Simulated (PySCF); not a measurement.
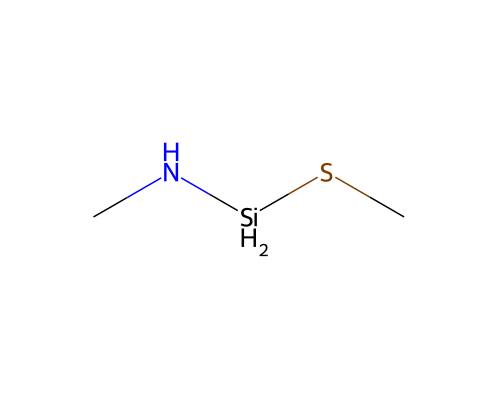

Computed geometry: PBE0-D3(BJ)/def2-SVP optimisation. No frequency run is at hand to confirm it as a minimum. Level of theory: B3LYP/cc-pVTZ, gas phase (PySCF 2.14.0).

Question: What is the HOMO energy (Kohn–Sham orbital)?

Answer: −6.52 eV.

Question: Give the dipole moment at this level.

Answer: 2.26 D.

Question: Estimate the HOMO–LUMO gap.

Answer: 6.89 eV.

Timing: the B3LYP/cc-pVTZ indirect spin-spin coupling run behind this took 1.9 min (wall time) on one thread of Arm Neoverse N1. Shared host.
